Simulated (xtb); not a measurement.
## C₂H₃Cl₃GeO₂: molecular dynamics

System: C₂H₃Cl₃GeO₂ (Ge(OAc)Cl3), SMILES CC(=O)[O][Ge]([Cl])([Cl])[Cl].
Method: GFN2-xTB (xtb 6.7.1 later snapshot).

The run did not end well. The starting geometry was optimised with GFN2-xTB.

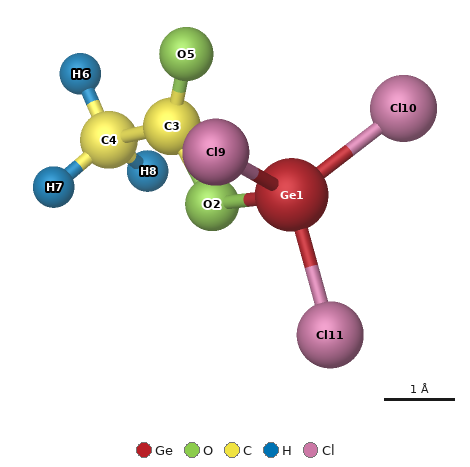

**Figure 1.** The starting structure (ball-and-stick view, seen at a tilt; atoms are numbered from 1 in the order of the input). Sticks mark near contacts.

Input file (struc.xyz)
```
11

Ge    -0.29836    -0.56740    -1.95285
O     -0.33430    -0.58307    -0.09083
C      0.24304     0.44380     0.52283
C      0.17321     0.35120     2.01826
O      0.75953     1.33499    -0.09917
H      0.62196     1.23402     2.46294
H      0.70133    -0.54221     2.34434
H     -0.86605     0.25882     2.32494
Cl     1.70218    -0.65876    -2.60617
Cl    -1.37587     1.10185    -2.65254
Cl    -1.32668    -2.37325    -2.27178
```

File input.inp
```
$md
   temp=300
   time=0.2
   step=4
   dump=20
   hmass=1
   shake=0
   nvt=false
$end
```

Machine: 1 thread of Arm Neoverse V1, 24 GiB of memory available, shared host.

Command:
```bash
xtb struc.xyz -I input.inp -c 0 --md --gfn 2 > xtb.out
```

What the program printed
```
* xtb version 6.7.1
   ID    Z sym.   atoms
    1   32 Ge     1
    2    8 O      2, 5
    3    6 C      3, 4
    4    1 H      6-8
    5   17 Cl     9-11

           -------------------------------------------------
          |                Calculation Setup                |
           -------------------------------------------------

          program call               : xtb struc.xyz -I input.inp -c 0 --md --gfn 2
          coordinate file            : struc.xyz
          omp threads                :                     1

           -------------------------------------------------
          |                 G F N 2 - x T B                 |
           -------------------------------------------------

      * Hamiltonian:
        H0-scaling (s, p, d)           1.850000    2.230000    2.230000
        zeta-weighting                 0.500000
      * Dispersion:
        s8                             2.700000
        a1                             0.520000
        a2                             5.000000
        s9                             5.000000
      * Repulsion:
        kExp                           1.500000    1.000000
        rExp                           1.000000
      * Coulomb:
        alpha                          2.000000
        third order                    shell-resolved
        anisotropic                    true
        a3                             3.000000
        a5                             4.000000
        cn-shift                       1.200000
        cn-exp                         4.000000
        max-rad                        5.000000

          ...................................................
          :                      SETUP                      :
          :.................................................:
          :  # basis functions                  59          :
          :  # atomic orbitals                  55          :
          :  # shells                           23          :
          :  # electrons                        48          :
          :  max. iterations                   250          :
          :  Hamiltonian                  GFN2-xTB          :
          :  restarted?                      false          :
          :  GBSA solvation                  false          :
          :  PC potential                    false          :
          :  electronic temp.          300.0000000     K    :
          :  accuracy                    1.0000000          :
          :  -> integral cutoff          0.2500000E+02      :
          :  -> integral neglect         0.1000000E-07      :
          :  -> SCF convergence          0.1000000E-05 Eh   :
          :  -> wf. convergence          0.1000000E-03 e    :
          :  Broyden damping             0.4000000          :
          :  net charge                          0          :
          :  unpaired electrons                  0          :
          ...................................................

 iter      E             dE          RMSdq      gap      omega  full diag
   1    -29.1757004 -0.291757E+02  0.102E+01    4.05       0.0  T
   2    -28.7520702  0.423630E+00  0.723E+00    4.83       1.0  T
   3    -29.4988294 -0.746759E+00  0.586E+00    4.03       1.0  T
   4    -29.8357352 -0.336906E+00  0.931E-01    4.54       1.0  T
   5    -29.8387191 -0.298391E-02  0.488E-01    4.55       1.0  T
   6    -29.8394458 -0.726679E-03  0.106E-01    4.54       1.0  T
   7    -29.8394717 -0.259293E-04  0.486E-02    4.53       1.0  T
   8    -29.8394799 -0.813180E-05  0.306E-02    4.53       1.0  T
   9    -29.8394824 -0.255536E-05  0.185E-02    4.53       1.6  T
  10    -29.8394835 -0.111117E-05  0.101E-02    4.53       3.0  T
  11    -29.8394839 -0.372505E-06  0.521E-03    4.54       5.8  T
  12    -29.8394840 -0.947476E-07  0.386E-03    4.53       7.8  T
  13    -29.8394841 -0.717644E-07  0.199E-03    4.54      15.1  T
  14    -29.8394841 -0.150244E-07  0.693E-04    4.53      43.5  T
  15    -29.8394841 -0.127509E-08  0.263E-04    4.54     114.5  T

   *** convergence criteria satisfied after 15 iterations ***

         #    Occupation            Energy/Eh            Energy/eV
      -------------------------------------------------------------
         1        2.0000           -1.0774314             -29.3184
       ...           ...                  ...                  ...
        18        2.0000           -0.4691379             -12.7659
        19        2.0000           -0.4681837             -12.7399
        20        2.0000           -0.4658517             -12.6765
        21        2.0000           -0.4623779             -12.5819
        22        2.0000           -0.4599160             -12.5150
        23        2.0000           -0.4573248             -12.4444
        24        2.0000           -0.4385947             -11.9348 (HOMO)
        25                         -0.2719332              -7.3997 (LUMO)
        26                         -0.2511883              -6.8352
        27                         -0.1231561              -3.3512
        28                         -0.1035932              -2.8189
        29                         -0.1011709              -2.7530
       ...                                ...                  ...
        55                          1.2381484              33.6917
      -------------------------------------------------------------
                  HL-Gap            0.1666615 Eh            4.5351 eV
             Fermi-level           -0.3552640 Eh           -9.6672 eV

 SCC (total)                   0 d,  0 h,  0 min,  0.014 sec
 SCC setup                      ...        0 min,  0.000 sec (  0.599%)
 Dispersion                     ...        0 min,  0.000 sec (  0.336%)
 classical contributions        ...        0 min,  0.000 sec (  0.063%)
 integral evaluation            ...        0 min,  0.002 sec ( 12.765%)
 iterations                     ...        0 min,  0.009 sec ( 62.456%)
 molecular gradient             ...        0 min,  0.003 sec ( 23.004%)
 printout                       ...        0 min,  0.000 sec (  0.675%)

         :::::::::::::::::::::::::::::::::::::::::::::::::::::
         ::                     SUMMARY                     ::
         :::::::::::::::::::::::::::::::::::::::::::::::::::::
         :: total energy             -29.708076155468 Eh    ::
         :: gradient norm              0.000075270051 Eh/a0 ::
         :: HOMO-LUMO gap              4.535090043154 eV    ::
         ::.................................................::
         :: SCC energy               -29.839448651067 Eh    ::
         :: -> isotropic ES            0.037312909056 Eh    ::
         :: -> anisotropic ES         -0.002140609547 Eh    ::
         :: -> anisotropic XC          0.000631484028 Eh    ::
         :: -> dispersion             -0.011507346946 Eh    ::
         :: repulsion energy           0.131372495599 Eh    ::
         :: add. restraining           0.000000000000 Eh    ::
         :: total charge              -0.000000000000 e     ::
         :::::::::::::::::::::::::::::::::::::::::::::::::::::

           -------------------------------------------------
          |                Property Printout                |
           -------------------------------------------------

    * Orbital Energies and Occupations

         #    Occupation            Energy/Eh            Energy/eV
      -------------------------------------------------------------
         1        2.0000           -1.0774314             -29.3184
       ...           ...                  ...                  ...
        12        2.0000           -0.5150610             -14.0155
        13        2.0000           -0.5047736             -13.7356
        14        2.0000           -0.4999248             -13.6036
        15        2.0000           -0.4978655             -13.5476
        16        2.0000           -0.4968371             -13.5196
        17        2.0000           -0.4850266             -13.1982
        18        2.0000           -0.4691379             -12.7659
        19        2.0000           -0.4681837             -12.7399
        20        2.0000           -0.4658517             -12.6765
        21        2.0000           -0.4623779             -12.5819
        22        2.0000           -0.4599160             -12.5150
        23        2.0000           -0.4573248             -12.4444
        24        2.0000           -0.4385947             -11.9348 (HOMO)
        25                         -0.2719332              -7.3997 (LUMO)
        26                         -0.2511883              -6.8352
        27                         -0.1231561              -3.3512
        28                         -0.1035932              -2.8189
        29                         -0.1011709              -2.7530
        30                         -0.0141104              -0.3840
        31                         -0.0134477              -0.3659
        32                         -0.0132566              -0.3607
        33                         -0.0114077              -0.3104
        34                         -0.0113590              -0.3091
        35                         -0.0112801              -0.3069
       ...                                ...                  ...
        55                          1.2381484              33.6917
      -------------------------------------------------------------
                  HL-Gap            0.1666615 Eh            4.5351 eV
             Fermi-level           -0.3552640 Eh           -9.6672 eV

     #   Z          covCN         q      C6AA      α(0)
     1  32          3.327     0.398   176.835    24.544
     2   8          1.623    -0.342    19.784     6.004
     3   6          2.793     0.374    20.666     7.447
     4   6          3.753    -0.145    23.353     6.891
     5   8          0.860    -0.385    21.381     6.200
     6   1          0.925     0.083     1.948     2.182
     7   1          0.925     0.087     1.909     2.161
     8   1          0.925     0.086     1.919     2.166
     9  17          0.817    -0.044   100.438    15.331
    10  17          0.817    -0.044   100.431    15.331
    11  17          0.818    -0.068   101.193    15.389

 Mol. C6AA /au·bohr⁶  :       4315.509534
 Mol. C8AA /au·bohr⁸  :     181040.906447
 Mol. α(0) /au        :        103.645186

Wiberg/Mayer (AO) data.
largest (>0.10) Wiberg bond orders for each atom

 ---------------------------------------------------------------------------
     #   Z sym  total        # sym  WBO       # sym  WBO       # sym  WBO
 ---------------------------------------------------------------------------
     1  32      4.303 --    10      1.123     9      1.123    11      1.115
                             2      0.820
     2   8      2.357 --     3      1.132     1      0.820     5      0.165
     3   6      3.910 --     5      1.748     2      1.132     4      0.989
     4   6      3.984 --     3      0.989     6      0.980     8      0.961
                             7      0.958
     5   8      2.106 --     3      1.748     2      0.165
     6   1      0.991 --     4      0.980
     7   1      0.992 --     4      0.958
     8   1      0.992 --     4      0.961
     9  17      1.451 --     1      1.123    10      0.122    11      0.116
    10  17      1.452 --     1      1.123     9      0.122    11      0.116
    11  17      1.422 --     1      1.115    10      0.116     9      0.116
 ---------------------------------------------------------------------------

Topologies differ in total number of bonds
Writing topology from bond orders to xtbtopo.mol

molecular dipole:
                 x           y           z       tot (Debye)
 q only:       -0.220      -0.386       0.357
   full:       -0.179      -0.306       0.768       2.150
molecular quadrupole (traceless):
                xx          xy          yy          xz          yz          zz
 q only:       -2.481      -2.393      -5.267       0.931       1.795       7.749
  q+dip:       -0.229      -3.643      -4.569      -0.258      -0.452       4.798
   full:       -0.506      -4.076      -5.340       0.061       0.137       5.846

           -------------------------------------------------
          | TOTAL ENERGY              -29.708076155468 Eh   |
          | GRADIENT NORM               0.000075270051 Eh/α |
          | HOMO-LUMO GAP               4.535090043154 eV   |
           -------------------------------------------------
           -------------------------------------------------
          |               Molecular Dynamics                |
           -------------------------------------------------
 trajectories on xtb.trj or xtb.trj.<n>

 MD time /ps        :    0.20
 dt /fs             :    4.00
 SCC accuracy       :    2.00
 temperature /K     :  300.00
 max steps          :    50
 block length (av.) :  1250
 dumpstep(trj) /fs  :   20.00     5
 dumpstep(coords)/fs: 1000.00   250
 H atoms mass (amu) :     1
 # deg. of freedom  :    33
 SHAKE off
         time (ps)    <Epot>      Ekin   <T>   T     Etot       error
      0    0.00      0.00000   0.0570    0.    0.   -29.65107    0.0000
  -28.901534617524867        69893808.616029397
 MD is unstable, emergency exit
 but still taking it as converged!
 average properties
 Epot               :  -23.887447447003609
 Epot (accurate SCC):                       NaN
 Ekin               :   521.83644459085110
 Etot               :   497.94899714384746
 T                  :   9986852.8213517778
 normal exit of md()
########################################################################
[ERROR] Runtime exception occurred
-2- xtb_calculator_singlepoint: Electronic structure method terminated
-1- scf: Self consistent charge iterator did not converge
########################################################################

------------------------------------------------------------------------
------------------------------------------------------------------------
 total:
 *  cpu-time:     0 d,  0 h,  0 min,  0.482 sec
 * ratio c/w:     1.000 speedup
 SCF:
 *  cpu-time:     0 d,  0 h,  0 min,  0.015 sec
 * ratio c/w:     1.000 speedup
 MD:
 *  cpu-time:     0 d,  0 h,  0 min,  0.459 sec
 * ratio c/w:     1.000 speedup
```

Standard error
```
normal termination of xtb
```

Trajectory as extended XYZ (Å, eV, eV/Å), 2 frames, from step=0 to step=1
```
11
Properties=species:S:1:pos:R:3 step=0 time_fs=0.0 energy=-808.39793
Ge   -0.2984   -0.5674   -1.9528
O    -0.3343   -0.5831   -0.0908
C     0.2430    0.4438    0.5228
C     0.1732    0.3512    2.0183
O     0.7595    1.3350   -0.0992
H     0.6220    1.2340    2.4629
H     0.7013   -0.5422    2.3443
H    -0.8660    0.2588    2.3249
Cl    1.7022   -0.6588   -2.6062
Cl   -1.3759    1.1018   -2.6525
Cl   -1.3267   -2.3733   -2.2718
11
Properties=species:S:1:pos:R:3 step=1 time_fs=20.0 energy=-532.18098
Ge   -0.3363   -0.5135   -1.9734
O    -0.1852   -0.5823   -0.1050
C     0.3426    0.4630    0.5705
C     0.5049    0.2402    2.0268
O     0.6133    1.4523   -0.1111
H     0.4159    0.3968    2.0536
H     0.4078   -0.4764    2.1568
H    -4.8129   -1.1926    2.0822
Cl    1.7632   -0.6910   -2.6339
Cl   -1.3235    1.0687   -2.7091
Cl   -1.3783   -2.4165   -2.1805
```

What the run reported

| quantity | value |
| --- | --- |
| outcome | not converged |
| trajectory | 2 frames kept, 20 fs |
| electrons treated | 48 |
| potential energy (first step) | −29.708076 hartree |
| dispersion energy (first step) | −0.011507 hartree |
| basis functions (first step) | 59 |
| peak memory | 0.074 GiB |

Diagnosis

Settings noted for this run: method = gfn2-xtb; task = md; geo = {"prev": "A"}; x = {"md_temperature": 300, "md_time": 0.2, "time_step": 4, "md_dump": 20, "hydrogen_mass": 1, "shake": 0, "nvt": "false"}. The run did not converge. Its last values aren't those of a finished run.
